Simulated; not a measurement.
## Free carriers and the phonons of SnTe (Fm-3m)

Aim: how far do free carriers move the optical modes of SnTe (Fm-3m)?

Program: an electronic-structure code. Level of theory: DFT LDA, scalar-relativistic, plane waves, PAW; PAW set soft_1. Results are calculated unless marked as measured.

The database entry behind the starting cell differs from later determinations by our own check (about 0.3 % short), so it need not match the best structure at ambient conditions.

**1. Starting point**

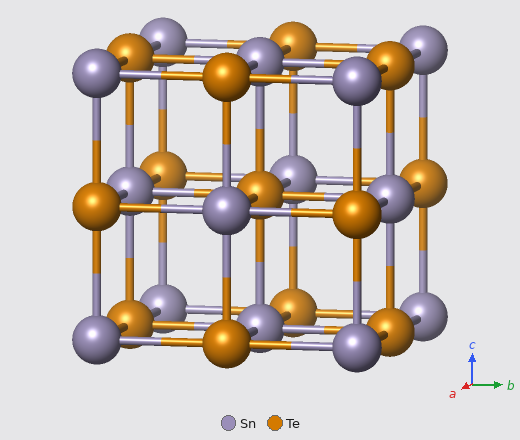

Start, viewed slightly off an axis; tin purple, tellurium orange. This picture shows the conventional cell, with its axes. Some periodic images of atoms are drawn too.

**2. Relaxation**

Harmonic phonons are second derivatives at a point where the forces vanish, and they are wanted at zero stress, so atoms and cell are relaxed first.

input.yaml reads:

```yaml
crystal:
  lattice:
    - [0.0, 3.15085, 3.15085]
    - [3.15085, 0.0, 3.15085]
    - [3.15085, 3.15085, 0.0]
  atoms:
    - { symbol: Sn, position: [0.0, 0.0, 0.0] }
    - { symbol: Te, position: [0.5, 0.5, 0.5] }
kpoints:
  mp_grid: { grid: [10, 10, 10] }
hamiltonian:
  xc: lda
  pseudopotentials: { kind: paw, paw: { folder: soft_1 }, xc_functional: pbe }
scf:
  occupations: { method: gaussian, width: 0.01 }
output:
  forces: true
  stress: true
  eigenvalues: true
  write_density: true
  write_potential: true
  elf: true
  volumetric_format: npy
relax:
  adjacent_minimum: "off"
  f_tol: 0.005
  max_steps: 80
  cell: { stress_tol: 0.05 }
```

On the command line:

```console
$ dft run input.yaml --threads 8 --pin off --max-ram 16384MiB --backend cpu --events-out ev --progress --plain --runs-dir out
```

Numbers of over 12 decimals in the logs are rounded to 6 here.

The log of the run:

```text
Engine: dft, x86_64-unknown-linux-gnu
Pseudopotentials: kind: paw
Pseudopotential: Sn, paw, valence charge 14, recommended cutoff 420 eV (normal), soft_1/Sn.paw
Pseudopotential: Te, paw, valence charge 16, recommended cutoff 420 eV (normal), soft_1/Te.paw
Functional definition: SPW92
  exchange = slater_x
  correlation = pw_c
Crystal: 2 atoms, lattice volume = 62.562 Å³
Basis set: ecut = 420 eV, 1243 PW (Γ)
Bands: 19, of which v1, the nominal top of the filled ones, is band 15 counted from 1 (14 counted from 0)
Symmetry: 48 space group operations
Space group: Fm-3m (ITA 225), of the structure as read, at distance tolerance 4.0e-5 Å
k-points: 47 of 1000
Non-local potential: Sn, projectors of the file, l = 0: 2, l = 1: 2, l = 2: 2, l = 3: 1
Non-local potential: Te, projectors of the file, l = 0: 2, l = 1: 2, l = 2: 2, l = 3: 1
PAW form: soft (Blöchl's): semilocal exchange-correlation on the pseudo side does not see the compensation charge
PAW frozen core: Sn, regenerated for the run's functional, and the local potential with it (the file was generated under x = pbe(κ = 0.804, μ = 0.219515), c = pbe(β = 0.066725))
PAW frozen core: Te, regenerated for the run's functional, and the local potential with it (the file was generated under x = pbe(κ = 0.804, μ = 0.219515), c = pbe(β = 0.066725))
PAW one-centre angular grid: Sn, 590 points (default); XC on 64 Gauss nodes
PAW one-centre angular grid: Te, 590 points (default); XC on 64 Gauss nodes
Initial density: superposition of atomic densities (chi_scale 0.1, normalization cell, long waves kept (reshape's long-wave potential 0.00 eV rms))
Initial wavefunctions: pseudopotential atomic-orbital guess
Functional: x = slater, c = lda
SCF iter   1: F=—  HF=-12707.416637 eV  |F-HF|=—  |Δ(HF+E_count)|=         —  Δρ=1.06e-2  dr2=7.94e-2  ethr=3.10e-3  ⟨swp⟩=7.5  Hψ=5309  notcnv=0
preconditioner: auto → none  [insulator: Δε(μ)=0.094 eV  Ē_g=8.695 eV  σ=0.010 eV  W_gap=1.00  n_scr=14 (ndim 8)  ℏωp=14.8 eV  f_vac=0.000  D(μ)=0.00/eV (n_scr^D=0)  ε∞_Penn≈3.9]
SCF iter   2: F=—  HF=-12707.402854 eV  |F-HF|=—  |Δ(HF+E_count)|=   1.38e-2  Δρ=5.01e-3  dr2=1.89e-2  ethr=2.65e-4  ⟨swp⟩=2.1  Hψ=1541  notcnv=0
SCF iter   3: F=—  HF=-12707.400839 eV  |F-HF|=—  |Δ(HF+E_count)|=   2.01e-3  Δρ=3.91e-4  dr2=5.73e-5  ethr=6.31e-5  ⟨swp⟩=3.0  Hψ=1468  notcnv=0
SCF iter   4: F=—  HF=-12707.400880 eV  |F-HF|=—  |Δ(HF+E_count)|=   4.07e-5  Δρ=1.37e-4  dr2=4.40e-6  ethr=1.91e-7  ⟨swp⟩=2.1  Hψ=1672  notcnv=0
SCF iter   5: F=—  HF=-12707.400880 eV  |F-HF|=—  |Δ(HF+E_count)|=   1.36e-7  Δρ=2.19e-5  dr2=2.65e-7  ethr=1.47e-8  ⟨swp⟩=2.0  Hψ=1595  notcnv=0
SCF iter   6: F=-12707.400880 eV  HF=-12707.400880 eV  |F-HF|=2.02e-8  |Δ(HF+E_count)|=   1.72e-7  Δρ=5.10e-6  dr2=1.23e-8  ethr=3.33e-10  ⟨swp⟩=10.9  Hψ=7063  notcnv=0
SCF 1 converged in 6 iterations: F = -12707.400880 eV  dr2 = 1.23e-8
  greatest PAW one-centre occupation: 0.999 electrons in one spin orbital (limit 2), on the Te atom at site 1 (counted from 0), in its partial waves of l = 2
relax step   1: F+E_penalty+E_count = -12707.40087974 eV  Δ(F+E_penalty+E_count) = +0.000e0 eV  max|allowed force component| = 1.907e-29 eV/Å  Δτ_max = 0.0000 Å  P = -1.497 GPa  Ω = 62.562 Å³  (6 SCF iters, dr2 threshold 1.00e-7 eV, accepted)
Crystal: 2 atoms, lattice volume = 59.871 Å³
Basis set: ecut = 420 eV, 1211 PW (Γ)
Initial density: handed on by an earlier stage of this run
Initial wavefunctions: those handed on with the density
iter 1 solved again at ethr=5.54e-6 eV; its pass at ethr=3.10e-3 eV (dr2=1.66e-3 eV) is discarded
SCF iter   1: F=—  HF=-12707.409729 eV  |F-HF|=—  |Δ(HF+E_count)|=         —  Δρ=1.20e-3  dr2=1.67e-3  ethr=5.54e-6  ⟨swp⟩=2.7  Hψ=6496  notcnv=0
preconditioner: auto → none  [insulator: Δε(μ)=0.237 eV  Ē_g=8.862 eV  σ=0.010 eV  W_gap=1.00  n_scr=14 (ndim 8)  ℏωp=15.2 eV  f_vac=0.003  D(μ)=0.00/eV (n_scr^D=0)  ε∞_Penn≈3.9]
SCF iter   2: F=—  HF=-12707.409338 eV  |F-HF|=—  |Δ(HF+E_count)|=   3.91e-4  Δρ=5.88e-4  dr2=3.64e-4  ethr=5.54e-6  ⟨swp⟩=2.0  Hψ=1093  notcnv=0
SCF iter   3: F=—  HF=-12707.409256 eV  |F-HF|=—  |Δ(HF+E_count)|=   8.19e-5  Δρ=5.02e-5  dr2=1.52e-6  ethr=1.21e-6  ⟨swp⟩=2.0  Hψ=1268  notcnv=0
SCF iter   4: F=—  HF=-12707.409257 eV  |F-HF|=—  |Δ(HF+E_count)|=   4.27e-7  Δρ=1.16e-5  dr2=3.44e-8  ethr=5.08e-9  ⟨swp⟩=2.1  Hψ=1366  notcnv=0
iter 5 did not close the SCF: its close was put off for the readings that it lacked (scf_convergence_deferred on its scf_iter line)
SCF iter   5: F=-12707.409257 eV  HF=-12707.409257 eV  |F-HF|=6.81e-9  |Δ(HF+E_count)|=   1.37e-8  Δρ=2.59e-6  dr2=6.16e-9  ethr=1.15e-10  ⟨swp⟩=2.2  Hψ=1425  notcnv=0
SCF iter   6: F=-12707.409257 eV  HF=-12707.409257 eV  |F-HF|=4.00e-11  |Δ(HF+E_count)|=   3.20e-9  Δρ=3.54e-7  dr2=6.74e-11  ethr=2.05e-11  ⟨swp⟩=6.1  Hψ=5479  notcnv=0
SCF 2 converged in 6 iterations: F = -12707.409257 eV  dr2 = 6.74e-11
relax step   2: F+E_penalty+E_count = -12707.40925670 eV  Δ(F+E_penalty+E_count) = -8.377e-3 eV  max|allowed force component| = 1.124e-29 eV/Å  Δτ_max = 0.0000 Å  P = +0.641 GPa  Ω = 59.871 Å³  energy of the carried Pulay correction = +4.559e-4 eV  (6 SCF iters, dr2 threshold 2.00e-7 eV, accepted)
Crystal: 2 atoms, lattice volume = 60.653 Å³
iter 1 solved again at ethr=6.60e-7 eV; its pass at ethr=3.10e-3 eV (dr2=1.98e-4 eV) is discarded
SCF iter   1: F=—  HF=-12707.410622 eV  |F-HF|=—  |Δ(HF+E_count)|=         —  Δρ=3.64e-4  dr2=1.53e-4  ethr=6.60e-7  ⟨swp⟩=3.0  Hψ=6534  notcnv=0
preconditioner: auto → none  [insulator: Δε(μ)=0.195 eV  Ē_g=8.803 eV  σ=0.010 eV  W_gap=1.00  n_scr=14 (ndim 8)  ℏωp=15.1 eV  f_vac=0.006  D(μ)=0.00/eV (n_scr^D=0)  ε∞_Penn≈3.9]
SCF iter   2: F=—  HF=-12707.410587 eV  |F-HF|=—  |Δ(HF+E_count)|=   3.53e-5  Δρ=1.75e-4  dr2=3.21e-5  ethr=5.10e-7  ⟨swp⟩=1.1  Hψ=899  notcnv=0
iter 3 did not close the SCF: its close was put off for the readings that it lacked (scf_convergence_deferred on its scf_iter line)
SCF iter   3: F=-12707.410579 eV  HF=-12707.410579 eV  |F-HF|=8.93e-9  |Δ(HF+E_count)|=   7.54e-6  Δρ=1.58e-5  dr2=5.49e-8  ethr=1.07e-7  ⟨swp⟩=2.0  Hψ=1065  notcnv=0
iter 4 did not close the SCF: its close was put off for the readings that it lacked (scf_convergence_deferred on its scf_iter line)
SCF iter   4: F=-12707.410579 eV  HF=-12707.410579 eV  |F-HF|=2.35e-10  |Δ(HF+E_count)|=   2.94e-8  Δρ=4.97e-6  dr2=7.57e-9  ethr=1.83e-10  ⟨swp⟩=2.6  Hψ=1630  notcnv=0
iter 5 did not close the SCF: its close was put off for the readings that it lacked (scf_convergence_deferred on its scf_iter line)
SCF iter   5: F=-12707.410579 eV  HF=-12707.410579 eV  |F-HF|=6.98e-10  |Δ(HF+E_count)|=   3.01e-9  Δρ=8.41e-7  dr2=7.96e-10  ethr=2.52e-11  ⟨swp⟩=2.0  Hψ=1598  notcnv=0
SCF iter   6: F=-12707.410579 eV  HF=-12707.410579 eV  |F-HF|=8.73e-11  |Δ(HF+E_count)|=  2.18e-10  Δρ=2.54e-7  dr2=9.63e-11  ethr=2.65e-12  ⟨swp⟩=5.1  Hψ=4744  notcnv=0
SCF 3 converged in 6 iterations: F = -12707.410579 eV  dr2 = 9.63e-11
relax step   3: F+E_penalty+E_count = -12707.41057932 eV  Δ(F+E_penalty+E_count) = -1.323e-3 eV  max|allowed force component| = 7.639e-29 eV/Å  Δτ_max = 0.0000 Å  P = -0.035 GPa  Ω = 60.653 Å³  energy of the carried Pulay correction = +3.200e-4 eV  (6 SCF iters, dr2 threshold 2.00e-7 eV, accepted)
Initial wavefunctions: pseudopotential atomic-orbital guess (no wavefunctions were taken with the density)
iter 1 solved again at ethr=3.78e-7 eV; its pass at ethr=3.10e-3 eV (dr2=1.13e-4 eV) is discarded
SCF iter   1: F=—  HF=-12707.410272 eV  |F-HF|=—  |Δ(HF+E_count)|=         —  Δρ=3.01e-5  dr2=1.02e-7  ethr=3.78e-7  ⟨swp⟩=3.0  Hψ=7804  notcnv=0
eigensolver tolerance schedule: the retry pair's looser diagonalisation over-reported the residual by 1107.43 of it (diagonalisation noise at 0.16 of the residual, at the tolerance the schedule requests for it); recorded, not acted on — ethr = c·dr2/N_el stays at c = 1.0e-1
preconditioner: auto → none  [insulator: Δε(μ)=0.196 eV  Ē_g=8.802 eV  σ=0.010 eV  W_gap=1.00  n_scr=14 (ndim 8)  ℏωp=15.1 eV  f_vac=0.004  D(μ)=0.00/eV (n_scr^D=0)  ε∞_Penn≈3.9]
SCF iter   2: F=—  HF=-12707.410271 eV  |F-HF|=—  |Δ(HF+E_count)|=   9.07e-7  Δρ=1.33e-5  dr2=1.78e-8  ethr=3.41e-10  ⟨swp⟩=2.1  Hψ=1610  notcnv=0
SCF iter   3: F=—  HF=-12707.410271 eV  |F-HF|=—  |Δ(HF+E_count)|=   5.80e-9  Δρ=2.67e-6  dr2=6.64e-10  ethr=5.93e-11  ⟨swp⟩=2.4  Hψ=1579  notcnv=0
SCF iter   4: F=—  HF=-12707.410271 eV  |F-HF|=—  |Δ(HF+E_count)|=  5.11e-10  Δρ=3.59e-7  dr2=3.24e-11  ethr=2.21e-12  ⟨swp⟩=2.1  Hψ=1561  notcnv=0
iter 5 did not close the SCF: its close was put off for the readings that it lacked (scf_convergence_deferred on its scf_iter line)
SCF iter   5: F=-12707.410271 eV  HF=-12707.410271 eV  |F-HF|=7.28e-12  |Δ(HF+E_count)|=  9.09e-12  Δρ=5.06e-8  dr2=1.16e-12  ethr=1.00e-12  ⟨swp⟩=1.0  Hψ=893  notcnv=0
SCF iter   6: F=-12707.410271 eV  HF=-12707.410271 eV  |F-HF|=7.28e-12  |Δ(HF+E_count)|=  7.28e-12  Δρ=7.61e-9  dr2=1.93e-14  ethr=1.00e-12  ⟨swp⟩=4.5  Hψ=3689  notcnv=0
SCF 4 converged in 6 iterations: F = -12707.410271 eV  dr2 = 1.93e-14
relax step   4: F+E_penalty+E_count = -12707.41027129 eV  Δ(F+E_penalty+E_count) = +3.080e-4 eV  max|allowed force component| = 4.838e-29 eV/Å  Δτ_max = 0.0000 Å  P = -0.036 GPa  Ω = 60.653 Å³  stress off target by 3.64e-2 GPa  SCF on the basis re-selected at this cell (its energy is not comparable with the rows above)  (6 SCF iters)
basis re-selected at this cell: Δ(F+E_penalty+E_count) = +3.080e-4 eV, ΔP = -0.002 GPa vs the last step (what re-selecting the basis moved, of the pressure what is left beyond the Pulay correction that the steps carried, after the strain that the cell walked since its last selection, with what the two solves' SCF thresholds leave and, on support functions, any second-order correction that the steps lacked; it is no m [...]
SCF converged after 6 iterations
Free energy (F): -12707.410271 eV
Harris-Foulkes:  -12707.410271 eV  (|F-HF|=7.28e-12)
Internal energy: -12707.410271 eV  (E = F + TS)
E sigma→0 (E₀):  -12707.410271 eV
Fermi energy:    9.866453 eV
--- Per-component energies (eV) ---
  E_band       = -348.634333
  E_kinetic    = 341.859789
  E_local      = -2645.106950  (includes V_loc(G=0)·N_el)
  E_nonlocal   = 221.394432
  E_hartree    = 1319.916800
  E_xc         = -247.653274
  E_vxc        = -184.388751  (∫ρ·V_xc dr)
  E_paw        = -8743.051164  (= ΣΔE_a)
  E_vpaw       = -722.226802  (= ΣTr[D̂ρ^β])
  E_aug_tail   = 0.000349  (compensation charges beyond the density's cutoff)
  E_ewald      = -2955.873786
  E_core_change = 1.103533  (= ΣΔE_core)
  E_smearing   = -0.000000  (= −TS)
  E_closure    = 0.000000  (closes the sum)
  Σ components = -12707.410271   (vs F -12707.410271, Δ=0.00e0)
--- Forces (eV/Å), atoms counted from 1 ---
  atom   1  Sn    -0.00000000     0.00000000     0.00000000
  atom   2  Te     0.00000000    -0.00000000     0.00000000
  max |Σ_I F_I| component: 8.84e-29 eV/Å
--- Stress (GPa, compression-positive) ---
       -0.036380      -0.000000      -0.000000
       -0.000000      -0.036380       0.000000
       -0.000000      -0.000000      -0.036380
  P = ⅓ Tr σ = -0.0364 GPa (-0.364 kbar)
--- Band table (eV; the first three rows and the last of 47) ---
  k-point 0: bands = [... 11 lower, 5.1161, 7.6415, 7.6415, 7.6415, 13.1979, 13.1979, 13.1979, 14.6239]
  k-point 1: bands = [... 11 lower, 4.6008, 7.6567, 7.6567, 8.0124, 12.7221, 12.7221, 12.7401, 14.5285]
  k-point 2: bands = [... 11 lower, 3.5740, 7.7099, 7.7099, 8.6176, 11.8293, 11.8293, 11.8826, 14.6717]
  k-point 46: bands = [... 11 lower, 2.3554, 4.5791, 5.1374, 8.4824, 11.2619, 13.7288, 15.1598, 15.5438]
--- Relaxed structure (3 steps of the walk, 3 accepted, 1 SCFs on fresh bases) ---
  F+E_penalty+E_count = -12707.41027129 eV   max|allowed force component| = 4.838e-29 eV/Å   (the final SCF, on the basis selected at the relaxed cell)
  cell:  # Å, volume = 60.6529 Å³
    - [0, 3.118463, 3.118463]
    - [3.118463, 0, 3.118463]
    - [3.118463, 3.118463, 0]
  atoms:
    - { symbol: Sn, position: [0, 0, 0] }
    - { symbol: Te, position: [0.500000, 0.500000, 0.500000] }
```

Run time: 2.2 s. Hardware: 8 threads of AMD EPYC 7B13 (Zen 3), shared host; peak memory 0.45 GiB; 12 s of CPU time.

The steps of the relaxation:

```tsv
step	energy less that of the first step (eV)	largest force component (eV/Å)	pressure (GPa)	volume (Å³)
1	0.0000	0.0000	-1.50	62.56
2	-0.0084	0.0000	0.64	59.87
3	-0.0097	0.0000	-0.03	60.65
4*	-0.0094	0.0000	-0.04	60.65
```

Relaxation steps marked * repeat the geometry before them on a plane-wave basis chosen anew for their cell, so energy and pressure can jump there.

Forces are held to the 48 operations that the run works with; a distortion that breaks them can't arise in this run.

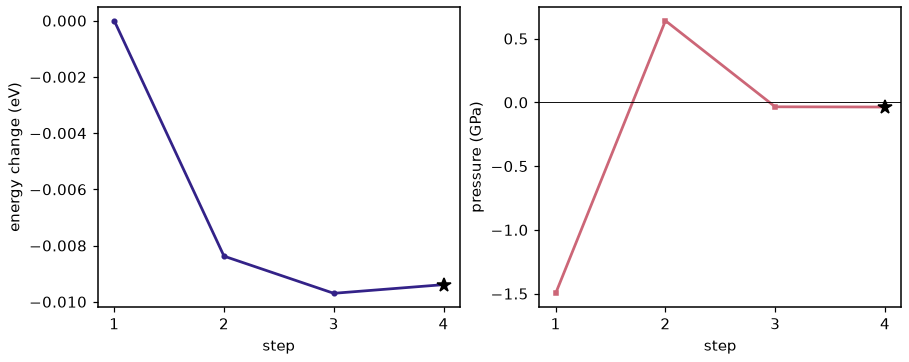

Energy and pressure along the relaxation. Stars mark steps on a basis chosen anew.

```tsv
conventional cell, symmetrised	before	after	change
a (Å)	6.302	6.237	-1.0 %
b (Å)	6.302	6.237	-1.0 %
c (Å)	6.302	6.237	-1.0 %
volume (Å³/atom)	31.28	30.33	-3.1 %
```

Final coordinates:

```
Sn Te
1.0
     0.00000    3.11846    3.11846
     3.11846    0.00000    3.11846
     3.11846    3.11846    0.00000
Sn Te
1 1
Cartesian
  0.0000 0.0000 0.0000
  3.1185 3.1185 3.1185
```

Numbers from this step:

```yaml
pressure: -0.03638 GPa
gap_on_the_k_mesh: 0.1962 eV
volume_per_atom: 30.33 Å³
```

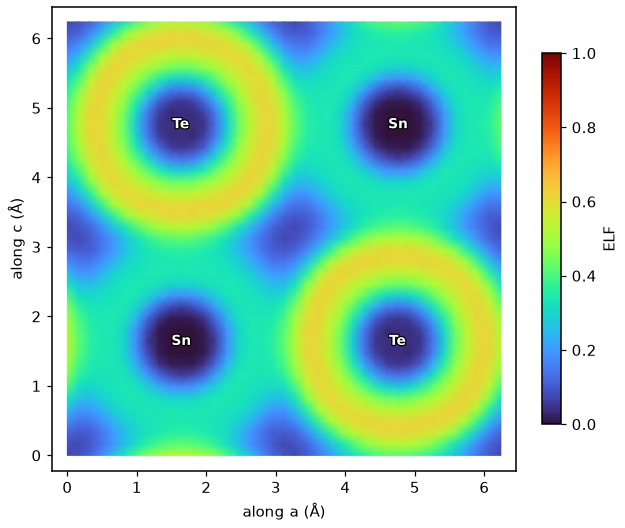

ELF in the ac plane of the conventional cell at fractional y = 0.000, with atoms of Sn and Te within 0.2 Å of it. It is the smooth field of the valence electrons, not physical close to the nuclei. The map starts off the cell's origin, so that atoms lie inside it.

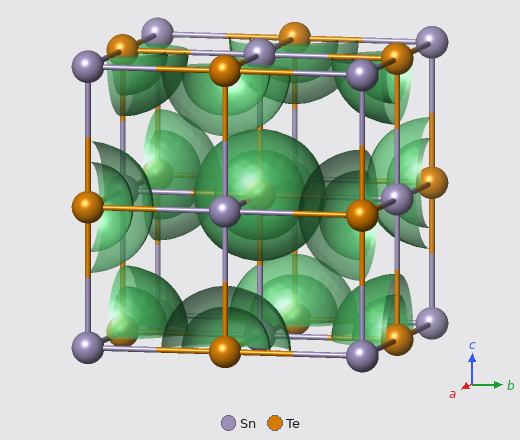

Surface of ELF = 0.54.

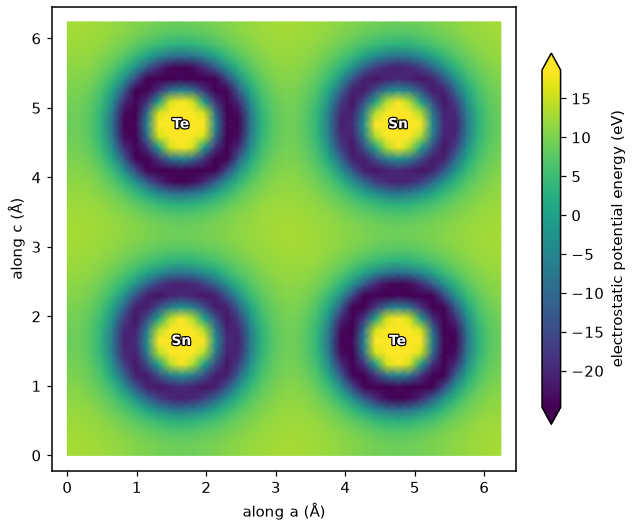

Electrostatic potential energy in the ac plane of the conventional cell at fractional y = 0.000, with atoms of Sn and Te within 0.2 Å of it. With pseudopotentials it is smooth inside the atoms' cores, unlike the true potential. The map starts off the cell's origin, so that atoms lie inside it.

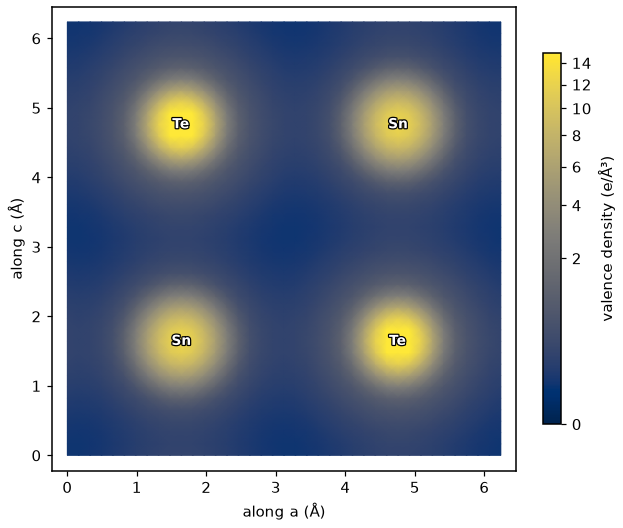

Valence density in the ac plane of the conventional cell at fractional y = 0.000, with atoms of Sn and Te within 0.2 Å of it. It is the smooth field of the valence electrons, not physical close to the nuclei. The map starts off the cell's origin, so that atoms lie inside it. The colour scale is stretched toward low values.

In this step the volume went from 31.28 to 30.33 Å³/atom.

**3. Tight relaxation**

Phonons need small forces and stress, so the relaxation is finished with tight tolerances on 12×12×12 k points.

input.yaml, the sections that differ from step 2:

```yaml
crystal:
  lattice:
    - [0.0, 3.118462589, 3.118462589]
    - [3.118462589, 0.0, 3.118462589]
    - [3.118462589, 3.118462589, 0.0]
  atoms:
    - { symbol: Sn, position: [0.0, 0.0, 0.0] }
    - { symbol: Te, position: [0.5, 0.5, 0.5] }
kpoints:
  mp_grid: { grid: [12, 12, 12] }
output:
  forces: true
  stress: true
  eigenvalues: true
relax:
  adjacent_minimum: "off"
  f_tol: 0.001
  max_steps: 60
  cell: { stress_tol: 0.01 }
# hamiltonian, scf: as in step 2
```

The log of the run:

```text
[...]
Crystal: 2 atoms, lattice volume = 60.653 Å³
Basis set: ecut = 420 eV, 1243 PW (Γ)
Bands: 19, of which v1, the nominal top of the filled ones, is band 15 counted from 1 (14 counted from 0)
Symmetry: 48 space group operations
[...]
k-points: 72 of 1728
[...]
k-point 71: bands = [... 11 lower, 2.2951, 4.8490, 4.8490, 9.0360, 10.6562, 14.4889, 14.4889, 16.0013]
--- Relaxed structure (3 steps of the walk, 3 accepted, 1 SCFs on fresh bases) ---
[...]
cell:  # Å, volume = 60.6169 Å³
    - [0, 3.117845, 3.117845]
    - [3.117845, 0, 3.117845]
    - [3.117845, 3.117845, 0]
  atoms:
    - { symbol: Sn, position: [0, 0, 0] }
    - { symbol: Te, position: [0.5, 0.5, 0.5] }
[key lines of the parts left out:]
SCF converged after 9 iterations
Free energy (F): -12707.410450 eV
Fermi energy:    9.876847 eV
P = ⅓ Tr σ = -0.0001 GPa (-0.001 kbar)
```

It took 2.6 s on 8 threads; peak memory 0.52 GiB; 16 s of CPU time.

Little changed from the start: no atom moved by 0.005 Å and no cell edge by 0.1 %.

Numbers from this step:

| Property | Result |
| --- | --- |
| pressure | -5.88e-5 GPa |
| gap on the k-mesh | 0.1982 eV |
| volume per atom | 30.31 Å³ |

The forces vanish by symmetry and the pressure is 0.000 GPa, within the tolerances set. The cell now holds 30.31 Å³/atom.

(Continued in part 2 of 2.)

[Logs are printed without paths, hosts, clocks, repeated set-up lines and the standing remarks that a program may print on its own settings, such as how far it seeks lower states.]

[Hosts, paths, dates, database ids (printed as entryN), source tags and the programs' standing remarks are cut or masked in the printed files.]
